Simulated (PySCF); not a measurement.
Run report: C2H4BCl3, core-level calculation

The run: core-level calculation of C2H4BCl3, SMILES ClCCB(Cl)Cl. Method and program: delta-SCF UKS SCAN, pcX-2 on the ionised atom, pcseg-1 elsewhere, non-relativistic (PySCF 2.14.0).

It belongs to a series of runs on one base structure; here: no relativity. Figures and captions count atoms from 1; the log counts them from 0 in places.

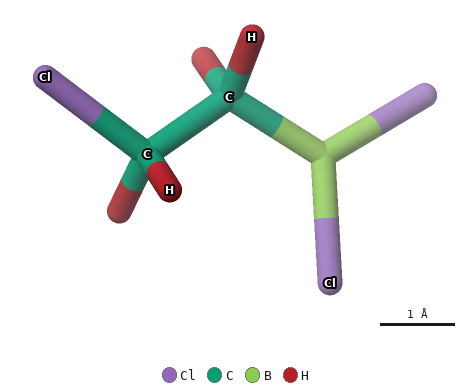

*The structure as given in the input (stick view, seen at an oblique angle).*

Input
```
{"job": {"kind": "xps", "x2c": false}, "charge": 0, "multiplicity": 1}
Cl    -2.721610    -0.043904     0.432175
C     -1.004860    -0.549849     0.460989
C     -0.105978     0.498168    -0.156198
B      1.424587     0.177214    -0.173030
Cl     2.559411     1.354868    -0.799694
Cl     2.062109    -1.346240     0.417821
H     -0.745426    -0.738807     1.511386
H     -0.943649    -1.505386    -0.076899
H     -0.410953     0.699603    -1.199671
H     -0.237963     1.468484     0.355762
```

The first line tells a small driver script what to run in PySCF; the rest is the geometry in Å.

Run as:
```bash
OMP_NUM_THREADS=1 python <driver script> task.json out
```

Output
```
ground state, core basis on atom 0 (Cl), 158 functions
  cycle   1  E = -1484.17970495  |g| = 5.87e-01
  cycle   2  E = -1484.16774007  |g| = 4.29e-01
  cycle   3  E = -1484.21041981  |g| = 1.72e-01
  cycle   4  E = -1484.21772370  |g| = 5.34e-02
  cycle   5  E = -1484.21849918  |g| = 1.10e-02
  cycle   6  E = -1484.21853113  |g| = 3.65e-03
  cycle   7  E = -1484.21852955  |g| = 1.09e-03
  cycle   8  E = -1484.21853183  |g| = 7.02e-04
  cycle   9  E = -1484.21853145  |g| = 7.58e-05
  E(ground) = -1484.22054286 Eh
hole in Cl 1s of atom 0
  cycle   1  E = -1379.40432147  |g| = 5.42e+00
[... 235 cycles left out ...]
  cycle   3  E = -1473.34413350  |g| = 1.65e+00
  cycle   4  E = -1476.37172842  |g| = 5.69e-01
  cycle   5  E = -1476.54565889  |g| = 2.76e-01
  cycle   6  E = -1476.58405501  |g| = 1.13e-01
  cycle   7  E = -1476.59043556  |g| = 2.95e-02
  cycle   8  E = -1476.59092086  |g| = 1.16e-02
  cycle   9  E = -1476.59098321  |g| = 4.31e-03
  cycle  10  E = -1476.59099381  |g| = 1.66e-03
  cycle  11  E = -1476.59099462  |g| = 5.25e-04
  cycle  12  E = -1476.59099489  |g| = 2.06e-04
  E(ion) = -1476.59946694 Eh   <S^2> = 0.7514   hole on atom = 1.001   binding energy = 207.356 eV
  2p3/2 = 206.773 eV   2p1/2 = 208.399 eV
```

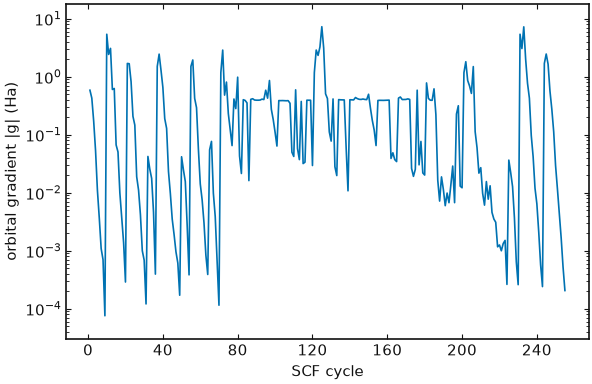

*Convergence of the self-consistent field: orbital gradient |g| against the SCF cycle.*

All cycles printed in the log are drawn one after another.

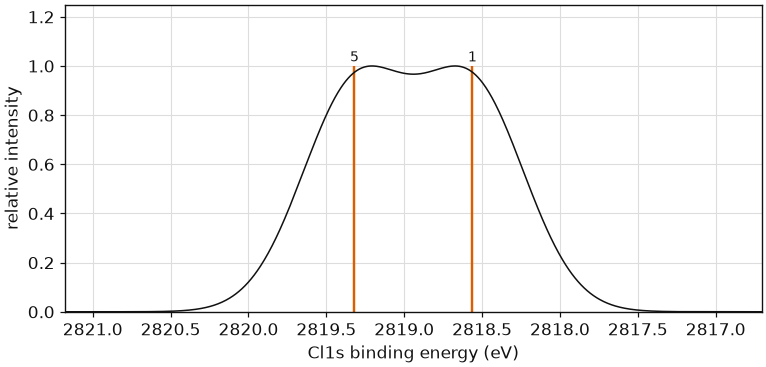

*Cl1s binding energies by ΔSCF of the atoms computed, labelled by atom number, with a Gaussian envelope of 0.8 eV full width.*

They run from 2818.56 eV (atom 1) to 2819.32 eV (atom 5).

Key numbers

```tsv
quantity	value
outcome	converged
hardware	1 CPU thread, shared host
wall time	2.1 min
peak memory	0.52 GiB
```

Checks after the run noted: B1s on atom 3: valence filled by overlap, may be an excited ion.

Hardware used: one thread of Arm Neoverse N1. The machine was shared with other jobs.
